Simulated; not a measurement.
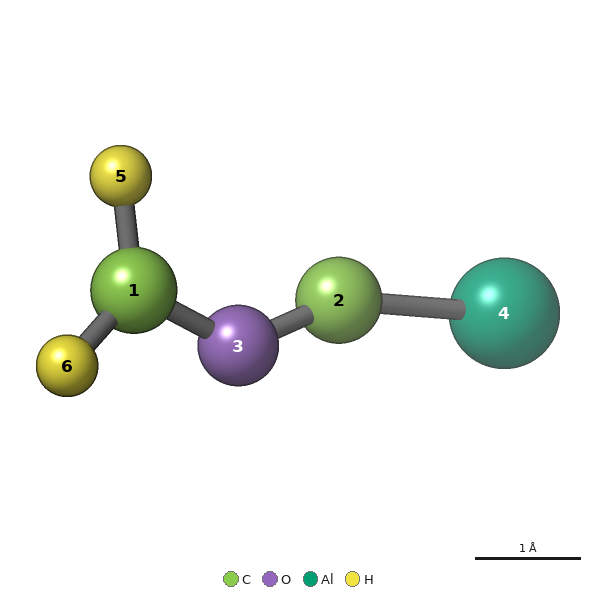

Orthographic view. Atoms fade into the background with distance from the viewer. Charge 0, doublet. The geometry was computed by an optimisation with PBE-D4/def2-SVP. No frequency run is at hand to confirm it as a minimum.

Give the geometry as a Z-matrix, atoms in numerical order, with these reference atoms: 2 to 1; 3 to 2, 1; 4 to 2, 3, 1; 5 to 1, 3, 2; 6 to 1, 5, 3.

```
C  
C    1   2.414
O    2   1.282   1    22.1
Al   2   1.950   3   156.5   1   180.0
H    1   1.099   3   119.0   2     0.0
H    1   1.095   5   126.1   3   180.0
```

The run behind this (6 atoms in its input) took 39 s on 2 threads of Arm Neoverse N1. The host was shared with other jobs. The program was a development build.
